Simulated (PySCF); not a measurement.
# TiH12O6 (+2): ligand-field states

Wanted: ligand-field states for TiH12O6 (+2).

Computed with PySCF 2.14.0 and routines of our own; the level stands in each step. Atoms count from 0.

## 1. The system as given

19 atoms, charge 2, states of the metal's open shell are computed; geometry from: model geometry, bond lengths from ionic radii.

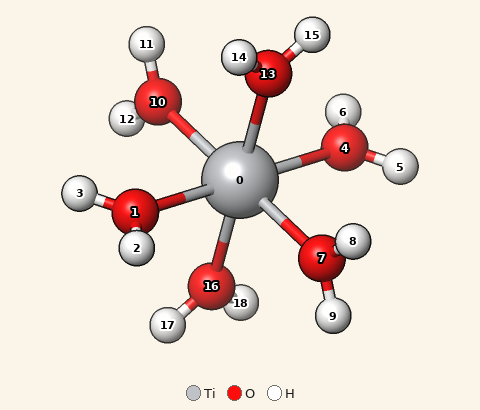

The starting geometry (titanium light grey, oxygen red, hydrogen white); sticks join atoms by distance alone.

## 2. Ligand-field states: state-averaged CASSCF

The job: settings as JSON, then the geometry in Å.

```
{"job": {"kind": "lf", "basis": {"metal": "x2c-TZVPall", "ligand": "x2c-SVPall"}, "nevpt": true}, "charge": 2, "metal": "Ti", "open_shell": "d2"}
Ti     0.000000     0.000000     0.000000
O      0.000000     0.000000     2.220000
H      0.775000     0.000000     2.795000
H     -0.775000     0.000000     2.795000
O      0.000000     0.000000    -2.220000
H      0.775000     0.000000    -2.795000
H     -0.775000     0.000000    -2.795000
O      2.220000     0.000000     0.000000
H      2.795000     0.775000     0.000000
H      2.795000    -0.775000     0.000000
O     -2.220000     0.000000     0.000000
H     -2.795000     0.775000     0.000000
H     -2.795000    -0.775000     0.000000
O      0.000000     2.220000     0.000000
H      0.000000     2.795000     0.775000
H      0.000000     2.795000    -0.775000
O     -0.000000    -2.220000     0.000000
H     -0.000000    -2.795000     0.775000
H     -0.000000    -2.795000    -0.775000
```

With the program's defaults for keys left out, this is: state-averaged CASSCF of the metal d shell, SC-NEVPT2 on the averaged canonical orbitals, state-interaction spin-orbit coupling.

The run is started by

```bash
$ OMP_NUM_THREADS=1 python lf_run.py task.json out
```

This one command runs all jobs of the session in turn.

Standard output:

```text
basis functions 192, electrons 80, active (2e, 5o)
stage 1: DIIS on the effective Fock matrix, level shift 0.30
cycle   1  E = -1307.8803714575  dE = -1.308e+03  max|g| = 4.976e-01
cycle   2  E = -1308.5149456449  dE = -6.346e-01  max|g| = 1.719e-01
cycle   3  E = -1308.5433961065  dE = -2.845e-02  max|g| = 5.439e-02
cycle   4  E = -1308.5477301720  dE = -4.334e-03  max|g| = 2.793e-02
cycle   5  E = -1308.5486485604  dE = -9.184e-04  max|g| = 1.477e-02
cycle   6  E = -1308.5488329151  dE = -1.844e-04  max|g| = 7.643e-03
cycle   7  E = -1308.5488672245  dE = -3.431e-05  max|g| = 3.816e-03
cycle   8  E = -1308.5488738232  dE = -6.599e-06  max|g| = 1.834e-03
cycle   9  E = -1308.5488751394  dE = -1.316e-06  max|g| = 8.803e-04
cycle  10  E = -1308.5488753950  dE = -2.556e-07  max|g| = 4.037e-04
cycle  11  E = -1308.5488754448  dE = -4.979e-08  max|g| = 1.854e-04
cycle  12  E = -1308.5488754543  dE = -9.553e-09  max|g| = 8.291e-05
cycle  13  E = -1308.5488754562  dE = -1.849e-09  max|g| = 3.718e-05
cycle  14  E = -1308.5488754566  dE = -3.840e-10  max|g| = 1.648e-05
cycle  15  E = -1308.5488754567  dE = -7.640e-11  max|g| = 7.277e-06
converged average energy = -1308.5488754567

 mult deg   label        CASSCF/cm-1   NEVPT2/cm-1
   3   3   3Tg                 0.0           0.0
   1   3   1Tg             11641.0        9784.8
   1   2   1Eg             11933.2       10045.0
   3   3   3Tg              9754.5       11062.9
   3   3   3Tg             21329.8       20099.9
   1   1   1Ag             23340.5       20850.6
   1   3   1Tg             23796.8       22962.6
   3   1   3Ag             21086.8       23424.9
   1   3   1Tg             26358.8       25550.1
   1   2   1Eg             35347.6       35487.8
   1   1   1Ag             54470.3       49398.4

spin-orbit levels / cm-1
      0.00  x2  3Tg 1.00
      2.55  x3  3Tg 1.00
    165.08  x3  3Tg 1.00
    246.43  x1  3Tg 1.00
   9851.52  x3  1Tg 0.99
  10129.49  x2  1Eg 1.00
  11091.48  x1  3Tg 1.00
  11137.20  x3  3Tg 0.99
  11178.12  x3  3Tg 1.00
  11180.07  x2  3Tg 1.00
  20067.97  x1  3Tg 0.99
  20133.68  x3  3Tg 1.00
  20237.55  x3  3Tg 1.00
  20239.81  x2  3Tg 1.00
  20948.41  x1  1Ag 0.99
  23023.11  x3  1Tg 0.95 3Ag 0.05
  23541.01  x3  3Ag 0.95 1Tg 0.05
  25636.70  x3  1Tg 1.00
  35575.50  x2  1Eg 1.00
  49486.71  x1  1Ag 1.00
```

Run time: 16 s. Hardware: 1 thread of Arm Neoverse V1, shared host; peak memory 0.47 GiB.

In short:

| quantity | value |
| --- | --- |
| spin-orbit constant ζ | 120 cm⁻¹ |

Powder susceptibility:

| T (K) | χT (cm³ K/mol) | μ(eff) |
| --- | --- | --- |
| 2 | 0.075 | 0.78 |
| 5 | 0.107 | 0.93 |
| 10 | 0.139 | 1.05 |
| 20 | 0.198 | 1.26 |
| 30 | 0.257 | 1.43 |
| 50 | 0.374 | 1.73 |
| 75 | 0.513 | 2.02 |
| 100 | 0.636 | 2.25 |
| 150 | 0.825 | 2.57 |
| 200 | 0.953 | 2.76 |
| 250 | 1.042 | 2.89 |
| 300 | 1.108 | 2.98 |

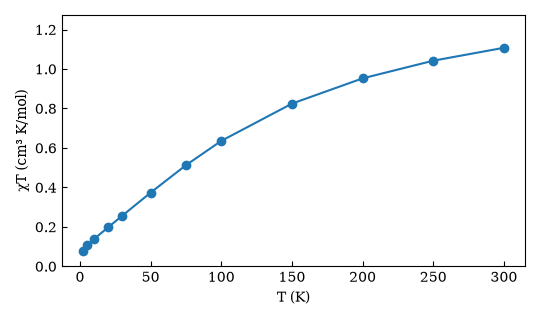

χT against temperature.

## 3. Ligand-field states: state-averaged CASSCF (axial bond length × 0.9)

The job: settings as JSON, then the geometry in Å.

```
{"job": {"kind": "lf", "basis": {"metal": "x2c-TZVPall", "ligand": "x2c-SVPall"}, "nevpt": true, "reuse": true}, "charge": 2, "metal": "Ti", "open_shell": "d2"}
Ti     0.000000     0.000000     0.000000
O      0.000000     0.000000     1.998000
H      0.775000     0.000000     2.573000
H     -0.775000     0.000000     2.573000
O      0.000000     0.000000    -1.998000
H      0.775000     0.000000    -2.573000
H     -0.775000     0.000000    -2.573000
O      2.220000     0.000000     0.000000
H      2.795000     0.775000     0.000000
H      2.795000    -0.775000     0.000000
O     -2.220000     0.000000     0.000000
H     -2.795000     0.775000     0.000000
H     -2.795000    -0.775000     0.000000
O      0.000000     2.220000     0.000000
H      0.000000     2.795000     0.775000
H      0.000000     2.795000    -0.775000
O     -0.000000    -2.220000     0.000000
H     -0.000000    -2.795000     0.775000
H     -0.000000    -2.795000    -0.775000
```

Level: state-averaged CASSCF of the metal d shell, SC-NEVPT2 on the averaged canonical orbitals, state-interaction spin-orbit coupling.

Standard output:

```text
basis functions 192, electrons 80, active (2e, 5o)
start from the orbitals of the previous structure
stage 1: DIIS on the effective Fock matrix, level shift 0.30
cycle   1  E = -1306.4160533737  dE = -1.306e+03  max|g| = 2.279e+00
cycle   2  E = -1308.4212812705  dE = -2.005e+00  max|g| = 4.000e-01
cycle   3  E = -1308.5095187401  dE = -8.824e-02  max|g| = 1.008e-01
cycle   4  E = -1308.5166635992  dE = -7.145e-03  max|g| = 2.446e-02
cycle   5  E = -1308.5177852876  dE = -1.122e-03  max|g| = 1.210e-02
cycle   6  E = -1308.5180171663  dE = -2.319e-04  max|g| = 5.412e-03
cycle   7  E = -1308.5180842210  dE = -6.705e-05  max|g| = 2.556e-03
cycle   8  E = -1308.5181095368  dE = -2.532e-05  max|g| = 1.313e-03
cycle   9  E = -1308.5181186195  dE = -9.083e-06  max|g| = 1.004e-03
cycle  10  E = -1308.5181231946  dE = -4.575e-06  max|g| = 7.055e-04
cycle  11  E = -1308.5181249487  dE = -1.754e-06  max|g| = 4.814e-04
cycle  12  E = -1308.5181257213  dE = -7.726e-07  max|g| = 2.984e-04
cycle  13  E = -1308.5181260046  dE = -2.832e-07  max|g| = 1.708e-04
cycle  14  E = -1308.5181260966  dE = -9.206e-08  max|g| = 9.389e-05
cycle  15  E = -1308.5181261254  dE = -2.878e-08  max|g| = 4.893e-05
cycle  16  E = -1308.5181261332  dE = -7.823e-09  max|g| = 2.543e-05
cycle  17  E = -1308.5181261354  dE = -2.159e-09  max|g| = 1.275e-05
cycle  18  E = -1308.5181261359  dE = -5.348e-10  max|g| = 6.423e-06
converged average energy = -1308.5181261359

 mult deg   label        CASSCF/cm-1   NEVPT2/cm-1
   3   1   3B3g                0.0           0.0
   3   1   3B1g             1457.9        1769.0
   3   1   3B2g             1496.6        1860.8
   1   1   1B3g            11259.0        9494.5
   1   1   1Ag             11482.8        9674.8
   1   1   1B2g            12806.0       11363.2
   1   1   1B1g            13403.2       11706.3
   1   1   1Ag             13758.1       12117.9
   3   1   3B2g            10818.1       12162.5
   3   1   3B3g            12440.3       14094.0
   3   1   3B1g            15392.6       16814.2
   3   1   3B1g            20963.7       19958.2
   1   1   1Ag             24623.5       22287.6
   1   1   1B2g            23981.4       23311.2
   3   1   3B2g            25672.6       24577.9
   1   1   1B1g            25799.2       25240.3
   1   1   1B3g            25624.6       25259.3
   3   1   3B3g            27343.8       26525.6
   1   1   1B1g            29209.9       28343.5
   3   1   3Ag             26967.5       29490.7
   1   1   1B2g            31205.2       30386.7
   1   1   1B3g            33025.8       32472.3
   1   1   1Ag             39716.6       39569.3
   1   1   1Ag             40935.4       41104.4
   1   1   1Ag             60273.4       55949.3

spin-orbit levels / cm-1
      0.00  x1  3B3g 1.00
      3.95  x1  3B3g 1.00
      5.32  x1  3B3g 1.00
   1734.87  x1  3B1g 0.76 3B2g 0.24
   1737.10  x1  3B1g 0.77 3B2g 0.23
   1780.27  x1  3B1g 1.00
   1873.12  x1  3B2g 1.00
   1908.95  x1  3B2g 0.77 3B1g 0.23
   1914.97  x1  3B2g 0.76 3B1g 0.24
   9497.01  x1  1B3g 1.00
   9684.53  x1  1Ag 1.00
  11365.03  x1  1B2g 1.00
  11696.19  x1  1B1g 0.97 3B2g 0.03
  12118.91  x1  1Ag 0.87 3B2g 0.12
  12178.07  x1  3B2g 1.00
  12181.34  x1  3B2g 0.87 1Ag 0.13
  12188.59  x1  3B2g 0.97 1B1g 0.03
  14105.47  x1  3B3g 1.00
  14107.40  x1  3B3g 1.00
  14109.04  x1  3B3g 1.00
  16825.31  x1  3B1g 1.00
  16825.39  x1  3B1g 1.00
  16825.73  x1  3B1g 1.00
  19967.52  x1  3B1g 1.00
  19967.95  x1  3B1g 1.00
  19968.22  x1  3B1g 1.00
  22295.86  x1  1Ag 1.00
  23320.31  x1  1B2g 1.00
  24585.99  x1  3B2g 1.00
  24586.07  x1  3B2g 1.00
```

It took 13 s on 1 thread of Arm Neoverse V1, shared host; peak memory 0.49 GiB.

In short:

| quantity | value |
| --- | --- |
| spin-orbit constant ζ | 118 cm⁻¹ |

Powder susceptibility:

| T (K) | χT (cm³ K/mol) | μ(eff) |
| --- | --- | --- |
| 2 | 0.502 | 2.00 |
| 20 | 0.903 | 2.69 |
| 100 | 0.946 | 2.75 |
| 300 | 1.028 | 2.87 |

## 4. Ligand-field states: state-averaged CASSCF (axial bond length × 0.95)

The job, as its differences from that of step 3:

```diff
@@ -2,8 +2,8 @@
 Ti     0.000000     0.000000     0.000000
-O      0.000000     0.000000     1.998000
-H      0.775000     0.000000     2.573000
-H     -0.775000     0.000000     2.573000
-O      0.000000     0.000000    -1.998000
-H      0.775000     0.000000    -2.573000
-H     -0.775000     0.000000    -2.573000
+O      0.000000     0.000000     2.109000
+H      0.775000     0.000000     2.684000
+H     -0.775000     0.000000     2.684000
+O      0.000000     0.000000    -2.109000
+H      0.775000     0.000000    -2.684000
+H     -0.775000     0.000000    -2.684000
 O      2.220000     0.000000     0.000000
```

With the program's defaults for keys left out, this is: state-averaged CASSCF of the metal d shell, SC-NEVPT2 on the averaged canonical orbitals, state-interaction spin-orbit coupling.

Standard output:

```text
basis functions 192, electrons 80, active (2e, 5o)
start from the orbitals of the previous structure
stage 1: DIIS on the effective Fock matrix, level shift 0.30
cycle   1  E = -1307.7930344286  dE = -1.308e+03  max|g| = 2.020e+00
cycle   2  E = -1308.5063787312  dE = -7.133e-01  max|g| = 2.719e-01
cycle   3  E = -1308.5358297095  dE = -2.945e-02  max|g| = 5.563e-02
cycle   4  E = -1308.5383648485  dE = -2.535e-03  max|g| = 1.502e-02
cycle   5  E = -1308.5386714762  dE = -3.066e-04  max|g| = 6.888e-03
cycle   6  E = -1308.5387444680  dE = -7.299e-05  max|g| = 3.074e-03
cycle   7  E = -1308.5387658728  dE = -2.140e-05  max|g| = 1.385e-03
cycle   8  E = -1308.5387733212  dE = -7.448e-06  max|g| = 7.867e-04
cycle   9  E = -1308.5387764487  dE = -3.127e-06  max|g| = 5.449e-04
cycle  10  E = -1308.5387776118  dE = -1.163e-06  max|g| = 3.628e-04
cycle  11  E = -1308.5387780547  dE = -4.429e-07  max|g| = 2.225e-04
cycle  12  E = -1308.5387781963  dE = -1.416e-07  max|g| = 1.311e-04
cycle  13  E = -1308.5387782441  dE = -4.782e-08  max|g| = 7.062e-05
cycle  14  E = -1308.5387782582  dE = -1.415e-08  max|g| = 3.627e-05
cycle  15  E = -1308.5387782621  dE = -3.844e-09  max|g| = 1.825e-05
cycle  16  E = -1308.5387782631  dE = -9.836e-10  max|g| = 8.940e-06
converged average energy = -1308.5387782631

 mult deg   label        CASSCF/cm-1   NEVPT2/cm-1
   3   1   3B3g                0.0           0.0
   3   1   3B1g              591.0         723.8
   3   1   3B2g              606.7         758.6
   1   1   1B3g            11455.5        9645.7
   1   1   1Ag             11712.9        9867.1
   1   1   1B2g            12090.3       10413.1
   1   1   1B1g            12396.8       10604.2
   1   1   1Ag             12729.4       10974.2
   3   1   3B2g            10304.6       11669.1
   3   1   3B3g            10978.5       12472.9
   3   1   3B1g            12346.1       13828.8
   3   1   3B1g            21112.4       19990.9
   1   1   1Ag             23914.4       21425.0
   3   1   3B2g            23283.0       22197.8
   3   1   3B3g            23957.6       22986.5
   1   1   1B2g            23968.0       23225.6
   1   1   1B3g            24645.7       24033.0
   1   1   1B1g            26058.0       25369.2
   1   1   1B1g            26321.6       25595.6
   3   1   3Ag             23804.3       26334.5
   1   1   1B2g            28549.8       27840.9
   1   1   1B3g            29298.9       28698.6
   1   1   1Ag             37678.1       37877.4
   1   1   1Ag             38005.8       38266.6
   1   1   1Ag             56935.9       52260.9

spin-orbit levels / cm-1
      0.00  x1  3B3g 0.98
      7.96  x1  3B3g 0.99
      9.46  x1  3B3g 0.99
    677.18  x1  3B1g 0.60 3B2g 0.40
    679.62  x1  3B1g 0.61 3B2g 0.39
    749.46  x1  3B1g 0.99
    785.58  x1  3B2g 0.99
    837.76  x1  3B2g 0.61 3B1g 0.39
    853.07  x1  3B2g 0.59 3B1g 0.39
   9655.08  x1  1B3g 1.00
   9885.76  x1  1Ag 1.00
  10421.91  x1  1B2g 1.00
  10608.79  x1  1B1g 0.99
  10992.08  x1  1Ag 1.00
  11689.09  x1  3B2g 1.00
  11694.84  x1  3B2g 1.00
  11696.85  x1  3B2g 0.99
  12494.14  x1  3B3g 1.00
  12497.74  x1  3B3g 1.00
  12498.19  x1  3B3g 1.00
  13850.36  x1  3B1g 1.00
  13850.82  x1  3B1g 1.00
  13851.50  x1  3B1g 1.00
  20007.07  x1  3B1g 1.00
  20009.28  x1  3B1g 1.00
  20009.59  x1  3B1g 1.00
  21439.15  x1  1Ag 0.99
  22213.35  x1  3B2g 1.00
  22217.54  x1  3B2g 1.00
  22220.13  x1  3B2g 0.99
```

It took 13 s on 1 thread of Arm Neoverse V1, shared host; peak memory 0.48 GiB.

In short:

| quantity | value |
| --- | --- |
| spin-orbit constant ζ | 119 cm⁻¹ |

Powder susceptibility:

| T (K) | χT (cm³ K/mol) | μ(eff) |
| --- | --- | --- |
| 2 | 0.232 | 1.36 |
| 20 | 0.780 | 2.50 |
| 100 | 0.883 | 2.66 |
| 300 | 1.061 | 2.91 |

## 5. Ligand-field states: state-averaged CASSCF (axial bond length × 1.05)

The job, as its differences from that of step 4:

```diff
@@ -2,8 +2,8 @@
 Ti     0.000000     0.000000     0.000000
-O      0.000000     0.000000     2.109000
-H      0.775000     0.000000     2.684000
-H     -0.775000     0.000000     2.684000
-O      0.000000     0.000000    -2.109000
-H      0.775000     0.000000    -2.684000
-H     -0.775000     0.000000    -2.684000
+O      0.000000     0.000000     2.331000
+H      0.775000     0.000000     2.906000
+H     -0.775000     0.000000     2.906000
+O      0.000000     0.000000    -2.331000
+H      0.775000     0.000000    -2.906000
+H     -0.775000     0.000000    -2.906000
 O      2.220000     0.000000     0.000000
```

Method: state-averaged CASSCF of the metal d shell, SC-NEVPT2 on the averaged canonical orbitals, state-interaction spin-orbit coupling.

Standard output:

```text
basis functions 192, electrons 80, active (2e, 5o)
start from the orbitals of the previous structure
stage 1: DIIS on the effective Fock matrix, level shift 0.30
cycle   1  E = -1307.2159930134  dE = -1.307e+03  max|g| = 3.258e+00
cycle   2  E = -1308.4830509914  dE = -1.267e+00  max|g| = 2.928e-01
cycle   3  E = -1308.5444140476  dE = -6.136e-02  max|g| = 8.359e-02
cycle   4  E = -1308.5510789478  dE = -6.665e-03  max|g| = 2.931e-02
cycle   5  E = -1308.5520903500  dE = -1.011e-03  max|g| = 1.268e-02
cycle   6  E = -1308.5523376327  dE = -2.473e-04  max|g| = 5.764e-03
cycle   7  E = -1308.5523977444  dE = -6.011e-05  max|g| = 2.491e-03
cycle   8  E = -1308.5524156688  dE = -1.792e-05  max|g| = 9.786e-04
cycle   9  E = -1308.5524213240  dE = -5.655e-06  max|g| = 6.275e-04
cycle  10  E = -1308.5524230468  dE = -1.723e-06  max|g| = 3.927e-04
cycle  11  E = -1308.5524235833  dE = -5.365e-07  max|g| = 2.258e-04
cycle  12  E = -1308.5524237262  dE = -1.429e-07  max|g| = 1.237e-04
cycle  13  E = -1308.5524237637  dE = -3.755e-08  max|g| = 6.250e-05
cycle  14  E = -1308.5524237730  dE = -9.270e-09  max|g| = 3.028e-05
cycle  15  E = -1308.5524237754  dE = -2.367e-09  max|g| = 1.381e-05
cycle  16  E = -1308.5524237759  dE = -5.093e-10  max|g| = 6.364e-06
converged average energy = -1308.5524237759

 mult deg   label        CASSCF/cm-1   NEVPT2/cm-1
   3   1   3B2g                0.0           0.0
   3   1   3B1g                7.5          19.4
   3   1   3B3g              405.2         512.9
   3   1   3B1g             8029.9        9174.1
   1   1   1B1g            11459.6        9670.6
   1   1   1Ag             11753.8        9858.7
   1   1   1B2g            11788.7        9903.2
   3   1   3B3g             9099.5       10274.2
   1   1   1B3g            12229.1       10434.8
   1   1   1Ag             12557.2       10733.8
   3   1   3B2g             9575.6       10848.1
   3   1   3B3g            19817.4       18466.7
   3   1   3B2g            20264.6       18993.6
   3   1   3B1g            22007.6       20787.6
   1   1   1Ag             23106.4       20851.5
   1   1   1B1g            22107.4       21164.4
   3   1   3Ag             19244.6       21421.5
   1   1   1B3g            22835.3       21829.3
   1   1   1B2g            23329.7       22420.5
   1   1   1B3g            25153.9       24279.2
   1   1   1B2g            25650.8       24851.2
   1   1   1B1g            27100.8       26292.1
   1   1   1Ag             33463.2       33344.6
   1   1   1Ag             33471.7       33405.5
   1   1   1Ag             53298.0       48107.6

spin-orbit levels / cm-1
      0.00  x1  3B2g 0.56 3B1g 0.44
      2.65  x1  3B2g 0.56 3B1g 0.44
     67.68  x1  3B2g 0.98
     83.61  x1  3B1g 0.97
    143.02  x1  3B1g 0.52 3B2g 0.41 3B3g 0.06
    174.06  x1  3B1g 0.56 3B2g 0.44
    602.63  x1  3B3g 0.98
    605.81  x1  3B3g 0.97
    619.68  x1  3B3g 0.94 3B1g 0.04
   9237.91  x1  3B1g 0.98
   9244.88  x1  3B1g 0.99
   9255.62  x1  3B1g 1.00
   9716.04  x1  1B1g 0.96 3B3g 0.03
   9938.58  x1  1Ag 1.00
   9976.27  x1  1B2g 0.92 3B3g 0.05
  10355.28  x1  3B3g 0.99
  10376.86  x1  3B3g 0.96 1B1g 0.04
  10378.51  x1  3B3g 0.94 1B2g 0.06
  10503.09  x1  1B3g 0.95 3B2g 0.05
  10811.15  x1  1Ag 0.98
  10935.42  x1  3B2g 0.97
  10940.94  x1  3B2g 0.99
  10949.86  x1  3B2g 0.95 1B3g 0.05
  18540.86  x1  3B3g 0.99
  18543.00  x1  3B3g 0.99
  18546.70  x1  3B3g 1.00
  19073.02  x1  3B2g 1.00
  19077.23  x1  3B2g 0.99
  19078.53  x1  3B2g 0.99
  20834.51  x1  3B1g 0.73 1Ag 0.27
```

Run time: 13 s. Hardware: 1 thread of Arm Neoverse V1, shared host; peak memory 0.48 GiB.

Warnings kept with the result: spin Hamiltonian not valid, low-lying orbital states.

Key values:

| quantity | value |
| --- | --- |
| spin-orbit constant ζ | 120 cm⁻¹ |

Powder susceptibility:

| T (K) | χT (cm³ K/mol) | μ(eff) |
| --- | --- | --- |
| 2 | 0.050 | 0.63 |
| 20 | 0.208 | 1.29 |
| 100 | 0.690 | 2.35 |
| 300 | 1.097 | 2.96 |

[end of part 1 of 2]
